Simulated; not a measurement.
## Single-point calculation, with input and output: PtS2

The run: single-point calculation of PtS2 (R-3m, 3 atoms in the cell). Method and program: DFT, HSE06 with spin-orbit coupling, plane waves, PAW (unnamed code).

The structure was built on a prototype by a generator. The run did not end well. The geometry comes from this level: r2scan-rvv10.

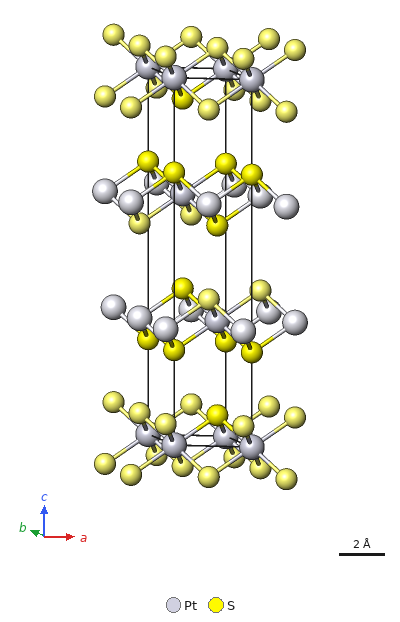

Figure 1. The structure (ball-and-stick view of the cell 3 times as large as that of the calculation, set on its symmetry axes, seen slightly off an axis; neighbours outside the cell are drawn fainter). An atom can appear more than once, as a periodic image. Near neighbours in the periodic cell (some may lie outside the picture): Pt has 6 S at 2.39 Å; S has 3 Pt at 2.39 Å.

## Input
```yaml
crystal:
  lattice:
    - [1.7644428793, 1.0187015713, 5.5230471123]
    - [-1.7644428793, 1.0187015713, 5.5230471123]
    - [0.0, -2.0374031427, 5.5230471123]
  atoms:
    - { symbol: Pt, position: [0.0, 0.0, 0.0] }
    - { symbol: S, position: [0.2583047974, 0.2583047974, 0.2583047974] }
    - { symbol: S, position: [0.7416952026, 0.7416952026, 0.7416952026] }
kpoints:
  mp_grid: { grid: [6, 6, 6] }
  band_path:
    path:
      - [0.0, 0.0, 0.0]
      - [0.5, 0.5, 0.5]
      - [0.8106532212, 0.1893467788, 0.5]
      - [0.5, -0.1893467788, 0.1893467788]
      - [0.5, 0.0, 0.0]
      - [0.3446733894, -0.3446733894, 0.0]
      - [0.6553266106, 0.0, 0.3446733894]
      - [0.5, 0.0, 0.5]
      - [0.192708, 0.192708, 0.367188]
      - [0.0, 0.242188, -0.242188]
      - [0.25, 0.25, -0.5]
    npoints: 1
hamiltonian:
  xc: hse06
scf:
  occupations: { method: fixed }
  n_extra_bands: 8
magnetization:
  noncollinear: true
  spin_orbit: true
output:
  eigenvalues: true
```

Launch command:
```bash
dft run input.yaml --threads 2 --pin off --max-ram 2211MiB --backend cpu --events-out ev --progress --plain --runs-dir out
```

## The program's output
```
basis.fft_grid_basis auto: the FFT boxes are laid along the combinations [[1, 0, -1], [0, 1, -1], [0, 0, 1]] of the cell's own vectors, 3.529, 3.529 and 5.887 Å long. The dense box has 24×24×40 points. Along the cell's own vectors, as sized, it would have 40×40×40, 2.78 times as many. Of the 12 symmetry operations that the crystal satisfies within crystal.symmetry.tolerance (time reversal apart; of a slab, those that keep its plane) the dense box along the cell's own vectors carries 12, and the one as laid loses 8 of those. basis.fft_grid_basis: typed keeps the cell's own vectors: state it where this run's energies or levels are differenced outside the engine with another run's, or held beside a run that keeps those vectors.
scf.n_extra_bands = 8 over 30 filled bands (N_el = 30.0): the run solves 38 bands
Engine: dft, aarch64-unknown-linux-gnu
Pseudopotentials: kind: paw_fr
Pseudopotential: Pt, paw_fr, valence charge 18, recommended cutoff 420 eV (normal), Pt.paw#standard-fr
Pseudopotential: S, paw_fr, valence charge 6, recommended cutoff 420 eV (normal), S.paw#standard-fr
Functional definition: HSE06
  parameter a = 0.25
  parameter omega = 0.11/bohr
  exchange = pbe_x - a*pbe_x_sr(omega) + a*exact_x_sr(omega)
  correlation = pbe_c
davidson cushion auto → on  (no smearing: the cushion is to keep the highest requested band from converging to the state above it; pin scf.eigensolver.cushion to override)
non-collinear run that drives no moment, with spin-orbit: no starting moment large enough to seed its density (crystal.atoms[].spin), no starting occupations that ask for one, no magnetisation constraint and no magnetic field, so the semilocal B_xc is pinned to zero
Crystal: 3 atoms, lattice volume = 59.564 Å³
Basis set: ecut = 420 eV, 1171 PW (Γ), FFT grids on a1−a3, a2−a3, a3
Bands: 38, of which v1, the nominal top of the filled ones, is band 30 counted from 1 (29 counted from 0)
Symmetry: 12 space group operations + 12 with time reversal
Magnetic group: BNS 166.98 (UNI 1328), of the structure as read, at distance tolerance 3.9e-5 Å
k-points: 32 of 216
Projection manifold: j_resolved (fully-relativistic pseudo-atomic orbitals)
Non-local potential: Pt, projectors of the file, l = 0: 3, l = 1: 4, l = 2: 4, l = 3: 2
Non-local potential: S, projectors of the file, l = 0: 2, l = 1: 4, l = 2: 4
PAW form: soft (Blöchl's): semilocal exchange-correlation on the pseudo side does not see the compensation charge
PAW frozen core: Pt, regenerated for the run's functional, and the local potential with it (the file was generated under x = pbe(κ = 0.804, μ = 0.2195149727645171), c = pbe(β = 0.06672455060314922))
PAW frozen core: S, regenerated for the run's functional, and the local potential with it (the file was generated under x = pbe(κ = 0.804, μ = 0.2195149727645171), c = pbe(β = 0.06672455060314922))
PAW one-centre angular grid: Pt, 590 points (default); XC on 96 Gauss nodes
PAW one-centre angular grid: S, 110 points (default); XC on 64 Gauss nodes
Initial density: superposition of atomic densities (chi_scale 0.1, normalization cell, long waves kept (reshape's long-wave potential 0.03 eV rms))
Initial wavefunctions: pseudopotential atomic-orbital guess
Functional: x = pbe(κ = 0.804, μ = 0.2195149727645171), c = pbe(β = 0.06672455060314922), warm-up for x = pbe(κ = 0.804, μ = 0.2195149727645171) + 0.25 (exact − pbe) at short range (hse, ω = 0.20786987370883472 Å⁻¹), c = pbe(β = 0.06672455060314922); HSE06 as pw.x's `hse` composes it (authors' and Libxc's form: `xc: wpbeh`)
SCF iter   1: F=—  HF=-14363.472442 eV  |F-HF|=—  |Δ(HF+E_count)|=         —  Δρ=8.07e-2  dr2=3.32e0  dr2_m=0.00e0 (ungated)  ethr=1.00e-1  |M|=0.00e0 ∫|m|=0.00e0 μB  |m|>n=0.0e0 m-floor=0.0e0 τ_xc=0.0e0  β_m=0.30  ⟨swp⟩=5.1  Hψ=4539  notcnv=0
preconditioner: auto → none  [insulator: Δε(μ)=1.435 eV  Ē_g=9.575 eV  n_scr=16 (ndim 8)  ℏωp=22.6 eV  f_vac=0.032]
SCF iter   2: F=—  HF=-14362.987216 eV  |F-HF|=—  |Δ(HF+E_count)|=   4.85e-1  Δρ=3.73e-2  dr2=7.43e-1  dr2_m=0.00e0 (ungated)  ethr=1.11e-2  |M|=0.00e0 ∫|m|=0.00e0 μB  |m|>n=0.0e0 m-floor=0.0e0 τ_xc=0.0e0  β_m=0.27  ⟨swp⟩=3.0  Hψ=3142  notcnv=0
SCF iter   3: F=—  HF=-14362.873432 eV  |F-HF|=—  |Δ(HF+E_count)|=   1.14e-1  Δρ=2.94e-2  dr2=1.49e-1  dr2_m=0.00e0 (ungated)  ethr=2.48e-3  |M|=0.00e0 ∫|m|=0.00e0 μB  |m|>n=0.0e0 m-floor=0.0e0 τ_xc=0.0e0  β_m=0.44  ⟨swp⟩=3.0  Hψ=2884  notcnv=0
iter 4 solved again at ethr=3.58e-5 eV; its pass at ethr=4.96e-4 eV (dr2=1.07e-2 eV) is discarded
SCF iter   4: F=—  HF=-14362.857082 eV  |F-HF|=—  |Δ(HF+E_count)|=   1.64e-2  Δρ=7.74e-3  dr2=1.05e-2  dr2_m=0.00e0 (ungated)  ethr=3.58e-5  |M|=0.00e0 ∫|m|=0.00e0 μB  |m|>n=0.0e0 m-floor=0.0e0 τ_xc=0.0e0  β_m=0.47  ⟨swp⟩=2.9  Hψ=5447  notcnv=0  defer=4
SCF iter   5: F=-14362.856268 eV  HF=-14362.856251 eV  |F-HF|=1.63e-5  |Δ(HF+E_count)|=   8.30e-4  Δρ=6.96e-4  dr2=9.00e-5  dr2_m=0.00e0 (ungated)  ethr=3.51e-5  |M|=0.00e0 ∫|m|=0.00e0 μB  |m|>n=0.0e0 m-floor=0.0e0 τ_xc=0.0e0  ⟨swp⟩=2.4  Hψ=2713  notcnv=0
SCF 1 stopped early in 5 iterations: F = -14362.856268 eV  dr2 = 9.00e-5
```

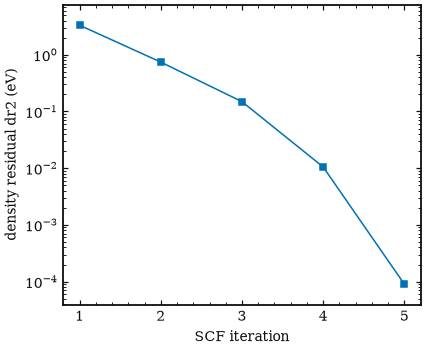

Figure 2. Convergence of the self-consistent field: density residual dr2 against the SCF iteration. The run ended after 5 iterations.

```
  greatest PAW one-centre occupation: 1.000 electrons in one spin orbital (limit 2), on the Pt atom at site 0 (counted from 0), in its partial waves of l = 0
```

## What the run reported

```tsv
quantity	value
outcome	stopped at the time limit
space group (tolerance 0.01 Å)	R-3m (166)
hardware	2 threads of Arm Neoverse V1, 24 GiB of memory available, shared host
wall time	21 min (CPU time 39 min)
peak memory	1.2 GiB
```

The run was cut off by its time limit, so the output is incomplete.
